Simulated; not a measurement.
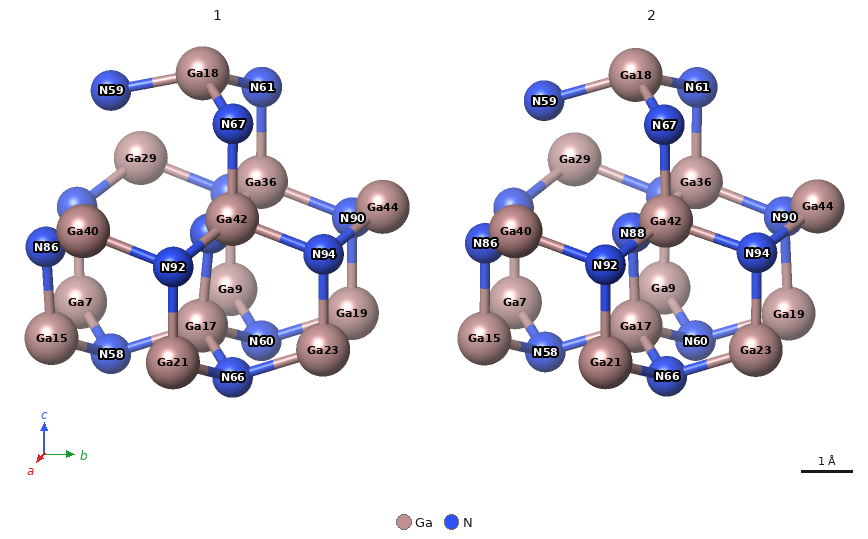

Two geometries of a defect cell of composition Ga47N48, drawn at one scale. One is the start of a relaxation, the other its converged end. Style: ball-and-stick. Shown: the atoms within 4.2 Å of the atom that moves most (axes of the cell of the calculation (origin shifted)), slightly off an axis.

Computed with an electronic-structure code, DFT, PBEsol, PAW, plane waves. Set-up: plane-wave cutoff 420 eV; k-point mesh 1 × 1 × 1; mesh shifted by (0.25, 0.25, 0.25); collinear spin; atoms relaxed in a fixed cell; force threshold 0.03 eV/Å; at most 80 steps.

**Which geometry has the lower energy?**

Structure 1 is the relaxed one. The energy falls by 1.707 eV per cell of the calculation in 3 geometry steps. The largest force component goes from 1.8 to 0.029 eV/Å. The largest move is that of an N atom, 0.24 Å roughly along +b. Largest moves by element: N 0.24 Å, Ga 0.07 Å. The cell stays as it was. Near-neighbour distances that change, for instance: Ga–N 2.036 → 1.901 Å, Ga–N 2.006 → 1.906 Å, Ga–N 1.975 → 1.902 Å, Ga–N 1.890 → 1.954 Å. Bond angles that change, for instance: N–Ga–N 106.7° → 115.1°, Ga–N–Ga 107.1° → 114.9°, N–Ga–N 111.7° → 104.1°.

The PBEsol relaxation behind this (95 atoms in its input) took 8.1 s (wall time) on one NVIDIA H100 GPU, with 4 threads of AMD EPYC 7R13. The command was `dft run in.yaml --threads 4 --pin off --max-ram 42750MiB --runs-dir r --events-out ev --progress --plain --backend cuda --devices 0, --max-vram 37GiB`. The host was shared, and the program was a development build.
